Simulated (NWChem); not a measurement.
**Energy and gradient calculation of GeHSCl₃**

- system: GeHSCl₃, SMILES [SH][Ge]([Cl])([Cl])[Cl]
- method: HF/3-21G, RHF (NWChem 7.3.0)

The geometry comes from this level: PBE0-D4/def2-TZVP.

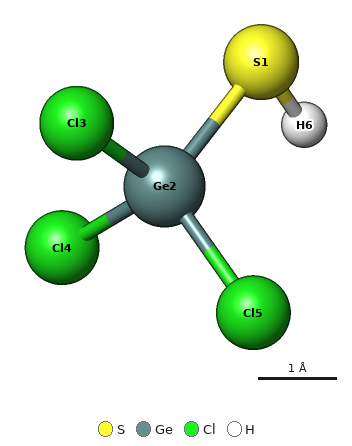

**Figure 1.** The structure (ball-and-stick view, seen at a tilt; atoms are numbered from 1 in the order of the input). Sticks mark near contacts. Bond lengths as drawn: Cl–Ge 2.12 to 2.13 Å, Ge–S 2.19 Å and H–S 1.35 Å.

**The input**
```python
from ase import Atoms
from ase.calculators.nwchem import NWChem

molecule = Atoms(['S', 'Ge', 'Cl', 'Cl', 'Cl', 'H'], positions=[
    [-1.043200, 0.605800, 1.367400],
    [0.338900, -0.255100, -0.094500],
    [1.722600, -1.452300, 0.981900],
    [-0.655200, -1.466800, -1.536000],
    [1.403000, 1.236900, -1.179000],
    [-1.724000, 1.267600, 0.414000],
])

calc = NWChem(
    label='cl3gehs',
    theory='scf',
    memory='2200 mb',
    basis='3-21G',
    basispar='spherical bse',
    scf={'nopen': '0', 'rhf': None, 'thresh': '1e-08', 'maxiter': '80'},
)
molecule.calc = calc

forces = molecule.get_forces()
e = molecule.get_potential_energy()
print(f"E = {e:.6f} eV")
print("forces (eV/A):")
for s, f in zip(molecule.symbols, forces):
    print(f"{s:2s} {f[0]:10.5f} {f[1]:10.5f} {f[2]:10.5f}")
print("dipole (e A):", molecule.get_dipole_moment().round(4))
```

**File cl3gehs.nwi**
```
title "cl3gehs"

permanent_dir cl3gehs

scratch_dir cl3gehs

start cl3gehs

geometry units angstrom nocenter noautosym noautoz
  S  -1.0431999999999999e+00 6.0580000000000001e-01 1.3673999999999999e+00
  Ge 3.3889999999999998e-01 -2.5509999999999999e-01 -9.4500000000000001e-02
  Cl 1.7225999999999999e+00 -1.4522999999999999e+00 9.8190000000000000e-01
  Cl -6.5520000000000000e-01 -1.4668000000000001e+00 -1.5360000000000000e+00
  Cl 1.4030000000000000e+00 1.2369000000000001e+00 -1.1790000000000000e+00
  H  -1.7240000000000000e+00 1.2676000000000001e+00 4.1399999999999998e-01
end

memory 2200 mb

basis spherical bse noprint
   * library 3-21G
end

scf
  nopen 0
  rhf
  thresh 1e-08
  maxiter 80
end

task scf gradient
```

Launch command:
```bash
export ASE_NWCHEM_COMMAND="nwchem PREFIX.nwi > PREFIX.nwo"
python run.py
```

**Output**
```
E = -104315.438129 eV
forces (eV/A):
S    -0.58225    0.38741    0.44902
Ge    0.03337   -0.08408    0.40536
Cl    0.98967   -0.84934    0.72155
Cl   -0.72150   -0.83489   -0.99450
Cl    0.72464    1.06259   -0.74300
H    -0.44393    0.31830    0.16157
dipole (e A): [-0.3492  0.2679  0.0128]
```

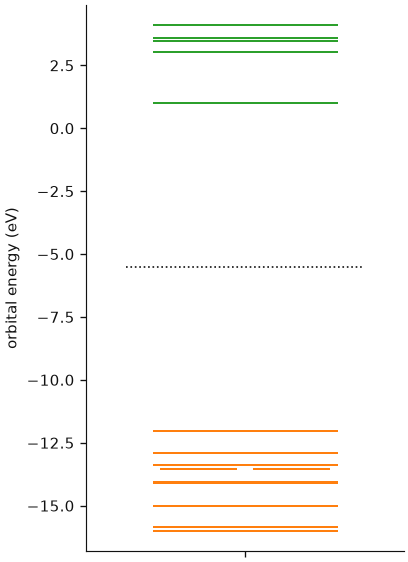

**Figure 2.** Orbital energies near the frontier; the dotted line parts filled from empty levels, and levels within 0.02 eV of each other stand side by side. Highest filled −12.02 eV, lowest empty 1.01 eV, 13.03 eV apart.

**Summary**

- outcome: converged
- total energy: −3833.521675 hartree
- basis functions: 76
- largest force: 1.490 eV/Å
- HOMO: −12.02 eV
- LUMO: 1.01 eV
- dipole moment: 2.11 D
- hardware: 1 thread of Intel Xeon @ 2.50GHz (Skylake/Cascade Lake), 16 GiB of memory available, shared host
- wall time: 15 s
- peak memory: 0.098 GiB
